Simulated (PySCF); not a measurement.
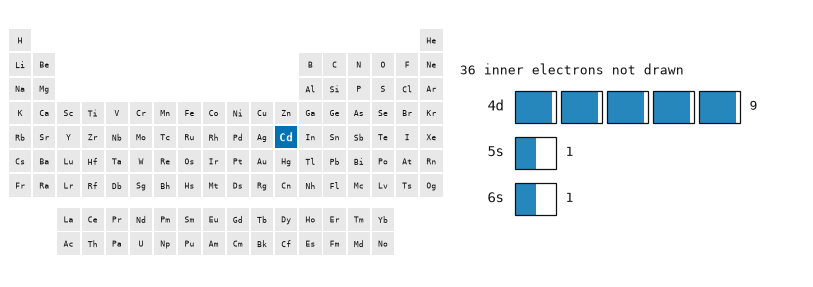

Fig. 1: Left, the place of cadmium in the periodic table; right, the outer shells of the nominal configuration: a box for each of the 2l + 1 orbitals, shaded by the share of the shell that is filled, with the electron count at the right.

# Atomic calculation for Cd⁺

Cd⁺, configuration 1s2 2s2 2p6 3s2 3p6 3d10 4s2 4p6 4d9 5s1 6s1, multiplicity 4. Computed at this level: unrestricted CCSD(T), def2-TZVPPD with ECP28, scalar-relativistic core potential (PySCF).

**The input**
```python
from pyscf import gto, scf, dft, mp, cc
mol = gto.M(atom="Cd 0 0 0", charge=1, spin=3, symmetry="D2h",
            basis="def2-TZVPPD",
            ecp="def2-TZVPPD")
mf = scf.UHF(mol)
mf.irrep_nelec = {'Ag': (5, 2), 'B1g': (1, 1), 'B2g': (1, 1), 'B3g': (1, 1), 'B1u': (1, 1), 'B2u': (1, 1), 'B3u': (1, 1)}
mf.kernel()
mycc = cc.CCSD(mf, frozen=0).run()
mycc.ccsd_t()
```

The script is an equivalent of what the driver set up; the driver started from orbitals of its own, so the log can be shorter than this script's would be, and it computed the properties (radii, ⟨L²⟩, response) afterwards. It held the occupations shell by shell, which the script's counts by irreducible representation don't always enforce.

Hardware: 1 CPU thread, shared host.

**Log (extracts)**
```
CC2 = 0
CCSD nocc = (np.int64(11), np.int64(8)), nmo = (56, 56)
frozen orbitals [[], []]
max_cycle = 100
direct = 0
conv_tol = 1e-08
conv_tol_normt = 1e-06
diis_space = 8
diis_start_cycle = 0
Init t2, MP2 energy = -0.607239183685425
Init E_corr(UCCSD) = -0.607239183688729
cycle = 1  E_corr(UCCSD) = -0.584521390715382  dE = 0.022717793  norm(t1,t2) = 0.0472082
cycle = 2  E_corr(UCCSD) = -0.593641206989648  dE = -0.00911981627  norm(t1,t2) = 0.0125519
cycle = 3  E_corr(UCCSD) = -0.593354664974951  dE = 0.000286542015  norm(t1,t2) = 0.00480294
cycle = 4  E_corr(UCCSD) = -0.593823145517409  dE = -0.000468480542  norm(t1,t2) = 0.00165319
cycle = 5  E_corr(UCCSD) = -0.593820279457537  dE = 2.86605987e-06  norm(t1,t2) = 0.000315072
cycle = 6  E_corr(UCCSD) = -0.593793158295471  dE = 2.71211621e-05  norm(t1,t2) = 0.00012489
cycle = 7  E_corr(UCCSD) = -0.593802899916263  dE = -9.74162079e-06  norm(t1,t2) = 5.53753e-05
cycle = 8  E_corr(UCCSD) = -0.593801574760285  dE = 1.32515598e-06  norm(t1,t2) = 1.07577e-05
cycle = 9  E_corr(UCCSD) = -0.593801321949411  dE = 2.52810874e-07  norm(t1,t2) = 2.39519e-06
cycle = 10  E_corr(UCCSD) = -0.593801432812595  dE = -1.10863184e-07  norm(t1,t2) = 9.17372e-07
cycle = 11  E_corr(UCCSD) = -0.593801425635776  dE = 7.17681814e-09  norm(t1,t2) = 3.46356e-07
UCCSD converged
E(UCCSD) = -166.5047285323655  E_corr = -0.5938014256357764
UCCSD(T) correction = -0.013289878082117
```

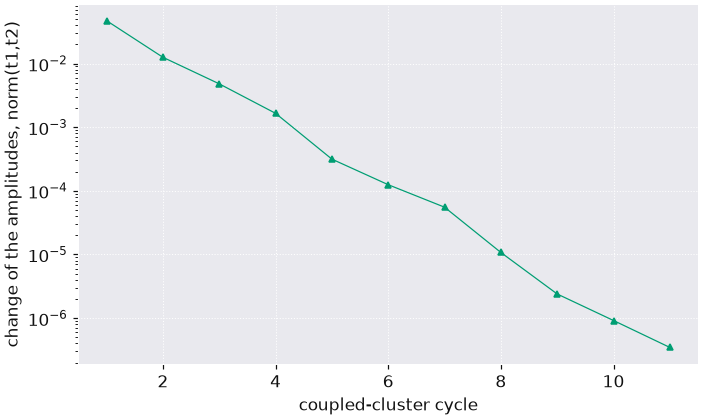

Fig. 2: Convergence: change of the amplitudes, norm(t1,t2) against the coupled-cluster cycle. The residual falls at every step. It goes from 0.047 to 3.5×10⁻⁷ in 11 steps.

**Summary**

```
                                                quantity                   value
                                                 outcome               converged
total energy (valence electrons, under a core potential)     −166.518018 hartree
                                        CCSD correlation       −0.593801 hartree
                                          (T) correction       −0.013290 hartree
                                             CCSD energy     −166.504729 hartree
                                           T1 diagnostic                   0.004
                                                CPU time  23 s (integrals apart)
```

**Notes**

This is not the ground configuration of the species.
